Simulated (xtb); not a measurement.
## Run report: SiS, geometry relaxation (part 2 of 2)

Continued. System: SiS (silylene, thioxo-), SMILES [Si-]#[S+]. Method: GFN2-xTB (xtb 6.7.1 later snapshot).  The settings are looser than a standard set-up, so the numbers are not reference values.

Geometry of the input (Å):
```
Si -0.0751  0.0553  -0.0003
S  0.0458  -0.0179  1.9222
```

### Log, continued
```
 ---------------------------
Si1-S2=1.9978        S2-Si1=1.9978
 S  Si Rav=1.9978 sigma=0.0000  Rmin=1.9978  Rmax=1.9978     1

 selected bond angles (degree)
 --------------------

 selected dihedral angles (degree)
 ---------------------------------

           -------------------------------------------------
          |                Final Singlepoint                |
           -------------------------------------------------

          ...................................................
          :                      SETUP                      :
          :.................................................:
          :  # basis functions                  20          :
          :  # atomic orbitals                  18          :
          :  # shells                            6          :
          :  # electrons                        10          :
          :  max. iterations                   250          :
          :  Hamiltonian                  GFN2-xTB          :
          :  restarted?                      false          :
          :  GBSA solvation                  false          :
          :  PC potential                    false          :
          :  electronic temp.          300.0000000     K    :
          :  accuracy                    1.0000000          :
          :  -> integral cutoff          0.2500000E+02      :
          :  -> integral neglect         0.1000000E-07      :
          :  -> SCF convergence          0.1000000E-05 Eh   :
          :  -> wf. convergence          0.1000000E-03 e    :
          :  Broyden damping             0.4000000          :
          :  net charge                          0          :
          :  unpaired electrons                  0          :
          ...................................................

 iter      E             dE          RMSdq      gap      omega  full diag
   1     -4.9852549 -0.498525E+01  0.818E-06    2.80       0.0  T
   2     -4.9852549  0.355271E-13  0.592E-06    2.80   11939.4  T
   3     -4.9852549 -0.541789E-13  0.527E-06    2.80   13413.4  T

   *** convergence criteria satisfied after 3 iterations ***

         #    Occupation            Energy/Eh            Energy/eV
      -------------------------------------------------------------
         1        2.0000           -0.7003510             -19.0575
         2        2.0000           -0.5642901             -15.3551
         3        2.0000           -0.3710785             -10.0976
         4        2.0000           -0.3710785             -10.0976
         5        2.0000           -0.3675844             -10.0025 (HOMO)
         6                         -0.2647611              -7.2045 (LUMO)
         7                         -0.2647611              -7.2045
         8                         -0.1596264              -4.3437
         9                         -0.0611867              -1.6650
        10                         -0.0611867              -1.6650
       ...                                ...                  ...
        18                          0.9859824              26.8299
      -------------------------------------------------------------
                  HL-Gap            0.1028232 Eh            2.7980 eV
             Fermi-level           -0.3161728 Eh           -8.6035 eV

 SCC (total)                   0 d,  0 h,  0 min,  0.001 sec
 SCC setup                      ...        0 min,  0.000 sec (  3.924%)
 Dispersion                     ...        0 min,  0.000 sec (  0.585%)
 classical contributions        ...        0 min,  0.000 sec (  0.422%)
 integral evaluation            ...        0 min,  0.000 sec ( 31.476%)
 iterations                     ...        0 min,  0.000 sec ( 27.323%)
 molecular gradient             ...        0 min,  0.000 sec ( 30.865%)
 printout                       ...        0 min,  0.000 sec (  4.110%)

         :::::::::::::::::::::::::::::::::::::::::::::::::::::
         ::                     SUMMARY                     ::
         :::::::::::::::::::::::::::::::::::::::::::::::::::::
         :: total energy              -4.961515241845 Eh    ::
         :: gradient norm              0.001932522323 Eh/a0 ::
         :: HOMO-LUMO gap              2.797962507814 eV    ::
         ::.................................................::
         :: SCC energy                -4.985254924059 Eh    ::
         :: -> isotropic ES            0.010351718125 Eh    ::
         :: -> anisotropic ES          0.004952953649 Eh    ::
         :: -> anisotropic XC         -0.011340866684 Eh    ::
         :: -> dispersion             -0.001012404709 Eh    ::
         :: repulsion energy           0.023739682214 Eh    ::
         :: add. restraining           0.000000000000 Eh    ::
         :: total charge               0.000000000000 e     ::
         :::::::::::::::::::::::::::::::::::::::::::::::::::::

           -------------------------------------------------
          |                Numerical Hessian                |
           -------------------------------------------------
step length          :   0.00500
SCC accuracy         :   0.30000
Hessian scale factor :   1.00000
frozen atoms in %    :   0.00000    0
RMS gradient         :   0.00193

writing file <hessian>, containing the non-mass-weighted Hessian matrix in atomic units (Eₕ/Bohr²).

 vibrational frequencies (cm⁻¹)
eigval :        0.00     0.00     0.00     0.00     0.00   768.88
           -------------------------------------------------
          |                Property Printout                |
           -------------------------------------------------

    * Orbital Energies and Occupations

         #    Occupation            Energy/Eh            Energy/eV
      -------------------------------------------------------------
         1        2.0000           -0.7003510             -19.0575
         2        2.0000           -0.5642901             -15.3551
         3        2.0000           -0.3710785             -10.0976
         4        2.0000           -0.3710785             -10.0976
         5        2.0000           -0.3675844             -10.0025 (HOMO)
         6                         -0.2647612              -7.2045 (LUMO)
         7                         -0.2647612              -7.2045
         8                         -0.1596264              -4.3437
         9                         -0.0611868              -1.6650
        10                         -0.0611868              -1.6650
        11                         -0.0280449              -0.7631
        12                         -0.0280449              -0.7631
        13                          0.0382040               1.0396
        14                          0.0382040               1.0396
        15                          0.0435061               1.1839
        16                          0.1199671               3.2645
       ...                                ...                  ...
        18                          0.9859823              26.8299
      -------------------------------------------------------------
                  HL-Gap            0.1028232 Eh            2.7980 eV
             Fermi-level           -0.3161728 Eh           -8.6035 eV

     #   Z          covCN         q      C6AA      α(0)
     1  14          0.882     0.389   223.676    32.500
     2  16          0.882    -0.389   156.074    21.131

 Mol. C6AA /au·bohr⁶  :        742.808341
 Mol. C8AA /au·bohr⁸  :      45136.679843
 Mol. α(0) /au        :         53.631029

Wiberg/Mayer (AO) data.
largest (>0.10) Wiberg bond orders for each atom

 ---------------------------------------------------------------------------
     #   Z sym  total        # sym  WBO       # sym  WBO       # sym  WBO
 ---------------------------------------------------------------------------
     1  14      2.339 --     2      2.339
     2  16      2.339 --     1      2.339
 ---------------------------------------------------------------------------

Topologies differ in total number of bonds
Writing topology from bond orders to xtbtopo.mol

molecular dipole:
                 x           y           z       tot (Debye)
 q only:       -0.092       0.056      -1.464
   full:       -0.108       0.066      -1.723       4.391
Molecule has the following symmetry elements: (Cinf) (sigma)
It seems to be the Cinfv point group
molecular quadrupole (traceless):
                xx          xy          yy          xz          yz          zz
 q only:        2.661      -0.007       2.660      -0.190       0.074      -5.321
  q+dip:        3.243      -0.008       3.242      -0.245       0.100      -6.486
   full:        4.899       0.004       4.910      -0.559       0.290      -9.809

           -------------------------------------------------
          |                Geometry Summary                 |
           -------------------------------------------------

      molecular mass/u    :       60.1502861
   center of mass at/Å    :       -0.0105310       0.0161798       1.0268449
  moments of inertia/u·Å² :        0.1609457E-15   0.5975464E+02   0.5975464E+02
rotational constants/cm⁻¹ :        0.1047411E+18   0.2821142E+00   0.2821142E+00

 * 1 selected distances

     #   Z          #   Z                                           value/Å
     1  14          2  16                                         1.9977880 (max)

 * 1 distinct bonds (by element types)

   Z      Z             #   av. dist./Å        max./Å        min./Å
  14 Si  16 S           1     1.9977880     1.9977880     1.9977880

           -------------------------------------------------
          |               Frequency Printout                |
           -------------------------------------------------
 vibrational frequencies (cm⁻¹)
eigval :        0.00     0.00     0.00     0.00     0.00   768.88
 reduced masses (amu)
    1:     29.81    2:     29.81    3:     30.08    4:     30.08    5:     30.08    6:     29.81
 IR intensities (km·mol⁻¹)
    1:     13.64    2:     13.64    3:      0.00    4:      0.00    5:      0.00    6:     30.96
 Raman intensities (Ä⁴*amu⁻¹)
    1:      0.00    2:      0.00    3:      0.00    4:      0.00    5:      0.00    6:      0.00
 output can be read by thermo (or use thermo option).
 writing <g98.out> molden fake output.
 recommended (thermochemical) frequency scaling factor: 1.0
           -------------------------------------------------
          |             Thermodynamic Functions             |
           -------------------------------------------------

cin symmetry found (for desy threshold:  0.10E+00) used in thermo

          ...................................................
          :                      SETUP                      :
          :.................................................:
          :  # frequencies                           1      :
          :  # imaginary freq.                       0      :
          :  linear?                              true      :
          :  only rotor calc.                    false      :
          :  symmetry                              cin      :
          :  rotational number                       1      :
          :  scaling factor                  1.0000000      :
          :  rotor cutoff                   50.0000000 cm⁻¹ :
          :  imag. cutoff                  -20.0000000 cm⁻¹ :
          :.................................................:

    mode    ω/cm⁻¹     T·S(HO)/kcal·mol⁻¹    T·S(FR)/kcal·mol⁻¹   T·S(vib)
   ------------------------------------------------------------------------
   ------------------------------------------------------------------------

   temp. (K)  partition function   enthalpy   heat capacity  entropy
                                   cal/mol     cal/K/mol   cal/K/mol   J/K/mol
 298.15  VIB   1.03                   55.139      0.703      0.234
         ROT   735.                  592.485      1.987     15.101
         INT   753.                  647.624      2.691     15.335
         TR   0.143E+26             1481.212      4.968     38.203
         TOT                        2128.8363     7.6586    53.5382   224.0039

       T/K    H(0)-H(T)+PV         H(T)/Eh          T*S/Eh         G(T)/Eh
   ------------------------------------------------------------------------
    298.15    0.339252E-02    0.514415E-02    0.254377E-01   -0.202936E-01
   ------------------------------------------------------------------------

         :::::::::::::::::::::::::::::::::::::::::::::::::::::
         ::                  THERMODYNAMIC                  ::
         :::::::::::::::::::::::::::::::::::::::::::::::::::::
         :: total free energy          -4.981808819699 Eh   ::
         ::.................................................::
         :: total energy               -4.961515241844 Eh   ::
         :: zero point energy           0.001751638225 Eh   ::
         :: G(RRHO) w/o ZPVE           -0.022045216079 Eh   ::
         :: G(RRHO) contrib.           -0.020293577854 Eh   ::
         :::::::::::::::::::::::::::::::::::::::::::::::::::::

optimized geometry written to: xtbopt.xyz

           -------------------------------------------------
          | TOTAL ENERGY               -4.961515241844 Eh   |
          | TOTAL ENTHALPY             -4.956371087086 Eh   |
          | TOTAL FREE ENERGY          -4.981808819699 Eh   |
          | GRADIENT NORM               0.001932444238 Eh/α |
          | HOMO-LUMO GAP               2.797961969925 eV   |
           -------------------------------------------------

------------------------------------------------------------------------
------------------------------------------------------------------------
 total:
 *  cpu-time:     0 d,  0 h,  0 min,  0.024 sec
 * ratio c/w:     1.000 speedup
 SCF:
 *  cpu-time:     0 d,  0 h,  0 min,  0.002 sec
 * ratio c/w:     1.000 speedup
 ANC optimizer:
 *  cpu-time:     0 d,  0 h,  0 min,  0.005 sec
 * ratio c/w:     1.000 speedup
 analytical hessian:
 *  cpu-time:     0 d,  0 h,  0 min,  0.010 sec
 * ratio c/w:     0.999 speedup
```

### File vibspectrum
```
$vibrational spectrum
#  mode     symmetry     wave number   IR intensity    selection rules
#                         cm**(-1)      (km*mol⁻¹)        IR
     1                       0.00         0.00000          -
     2                       0.00         0.00000          -
     3                       0.00         0.00000          -
     4                       0.00         0.00000          -
     5                       0.00         0.00000          -
     6        a            768.88        30.96299         YES
$end
```

### File xtbopt.xyz
```
2
 energy: -4.961515241845 gnorm: 0.001932522323 xtb: 6.7.1
Si          -0.07733977757834        0.05658082964701       -0.03526598892198
S            0.04798668189189       -0.01920732164072        1.95714602617012
```

### Standard error
```
normal termination of xtb
```

### Trajectory as extended XYZ (Å, eV, eV/Å), 4 frames, from step=0 to step=3
```
2
Properties=species:S:1:pos:R:3 step=0 energy=-134.91018
Si   -0.0751    0.0553   -0.0003
S     0.0458   -0.0179    1.9222
2
Properties=species:S:1:pos:R:3 step=1 energy=-134.97548
Si   -0.0789    0.0575   -0.0607
S     0.0496   -0.0202    1.9826
2
Properties=species:S:1:pos:R:3 step=2 energy=-135.00761
Si   -0.0778    0.0568   -0.0422
S     0.0484   -0.0195    1.9641
2
Properties=species:S:1:pos:R:3 step=3 energy=-135.00971
Si   -0.0773    0.0566   -0.0353
S     0.0480   -0.0192    1.9571
```

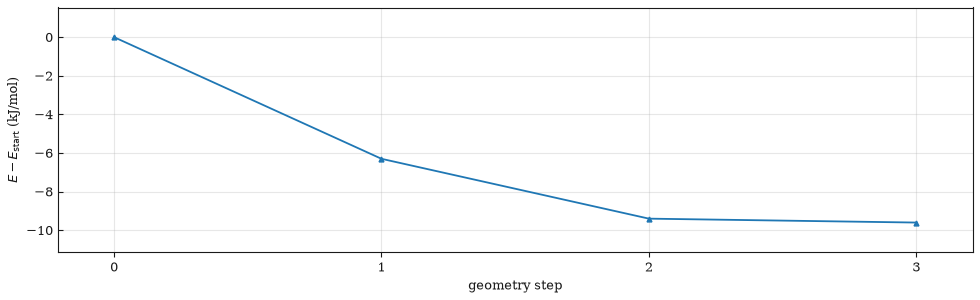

Figure 1. Progress of the relaxation, step by step (steps are counted from 0).

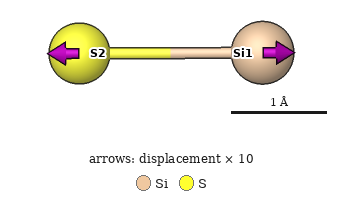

Figure 2. The starting structure with the displacements as pink arrows, magnified 10 times (ball-and-stick view, seen at a tilt). The two geometries are laid on each other by the best rigid fit. The largest moves after the best rigid fit, 0.035 Å, are those of Si1 and S2. Largest moves by element: Si 0.035 Å, S 0.035 Å. Among the contacts that change: Si1–S2 1.928 → 1.998 Å. After 3 geometry steps the energy has fallen by 9.60 kJ/mol. (Atoms are counted from 1 in the order of the input.)

### Key numbers

```json
{"quantity": "outcome", "value": "converged"}
{"quantity": "electrons treated", "value": "10"}
{"quantity": "total energy", "value": "−4.961515 hartree"}
{"quantity": "dispersion energy", "value": "−0.001012 hartree"}
{"quantity": "basis functions", "value": "20"}
{"quantity": "HOMO", "value": "−10.00 eV"}
{"quantity": "LUMO", "value": "−7.20 eV"}
{"quantity": "zero-point energy", "value": "0.001752 hartree"}
{"quantity": "dipole moment", "value": "4.39 D"}
{"quantity": "wavenumbers, lowest and highest", "value": "769 cm⁻¹"}
{"quantity": "peak memory", "value": "0.071 GiB"}
```

### Notes

Settings noted for this run: method = gfn2-xtb; task = optfreq; opt_level = crude; x = {}; partner = base. These settings are looser than, or depart from, a standard set-up, so the numbers are not reference values for this system.
